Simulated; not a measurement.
# How the atoms of ScAlN₂ vibrate

ScAlN₂ (space group P4̄m2, No. 115); a = 3.278 Å and c = 4.679 Å. Drawn are two of the zone-centre modes. The arrows give direction and relative size of each atom's displacement. Modes computed with PBE by linear response (a plane-wave cutoff of 420 eV and 8 × 8 × 6 k-points), at the computed lattice constants.

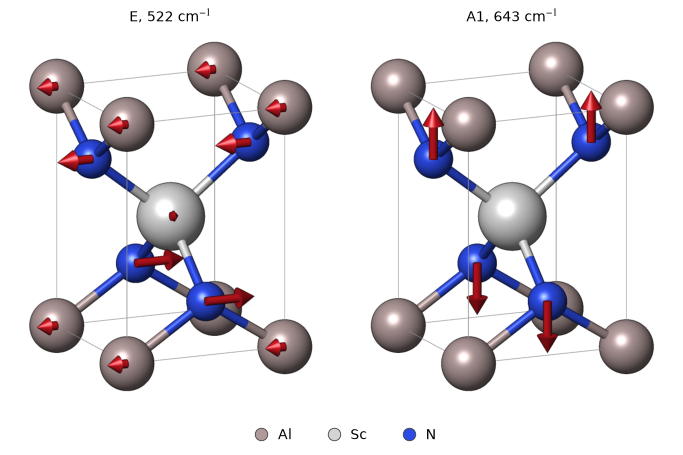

The E mode at 522 cm⁻¹ is twofold, so the motion can also point elsewhere; in it N has 79 % of the kinetic energy. It absorbs infrared light. The A1 mode at 643 cm⁻¹: the Al atom and the Sc atom stay at rest and the N atoms move. It absorbs no infrared light.

The structure was drawn up for calculations; no measured crystal of this kind stands behind it.

The run (DFPT phonons, PBE, ScAlN2, 4 atoms, k-mesh 8×8×6, cutoff 420 eV) took 66 s on 2 threads of Arm Neoverse V2, shared host.
